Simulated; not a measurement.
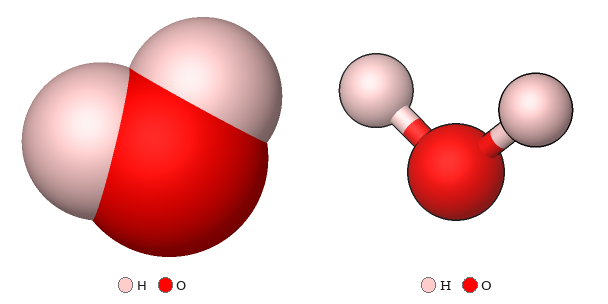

Two views of one molecule.

Identify the structure.

The molecule is H₂O. The point group is C2v. Coordination: 1 O bent.

More results for the same structure follow; atom numbers are the same in all pictures, views and colours differ. The computed structure is the end point of a PBE0-D4/def2-TZVP optimisation.

**Vibrations**

Harmonic vibrations computed with RKS PBE0-D4/def2-TZVP at a stationary point of the same level.

How many vibrational modes are there, and where do they lie?

3 modes: 1623, 3852, 3959 cm⁻¹.

**Charges**

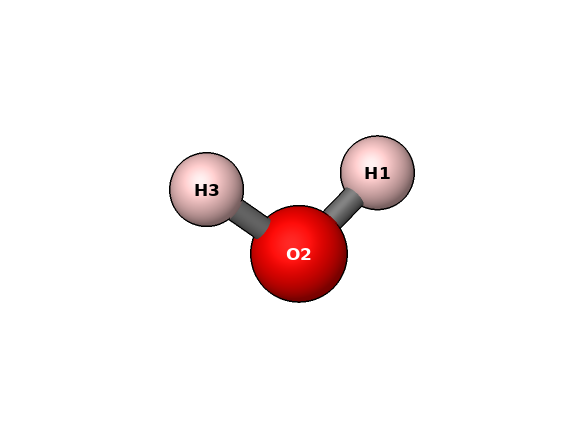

The questions are on Mulliken charges. Properties computed with RKS PBE0-D4/def2-TZVP.

Give the Mulliken charges atom by atom.

```tsv
atom	value (e)
H1	0.32
O2	−0.65
H3	0.32
```

**Electronic properties**

Method: RKS PBE0-D4/def2-TZVPP.

Computed properties:

- HOMO energy (Kohn–Sham orbital): −8.90 eV
- LUMO energy (Kohn–Sham orbital): 0.85 eV
- HOMO–LUMO gap: 9.75 eV

Mulliken values depend strongly on the basis set and can even reverse the polarity of a bond.

Wall times with 3 atoms in the input: PBE0-D4/def2-TZVPP, 0.2 s; PBE0-D4/def2-TZVP relaxation, 0.6 s; PBE0-D4/def2-TZVP vibrational analysis, 1 s. They ran on 4 threads of AMD EPYC 7R13. The times give a sense of scale, and aren't a controlled comparison. The hosts were shared, and the program was a development build.
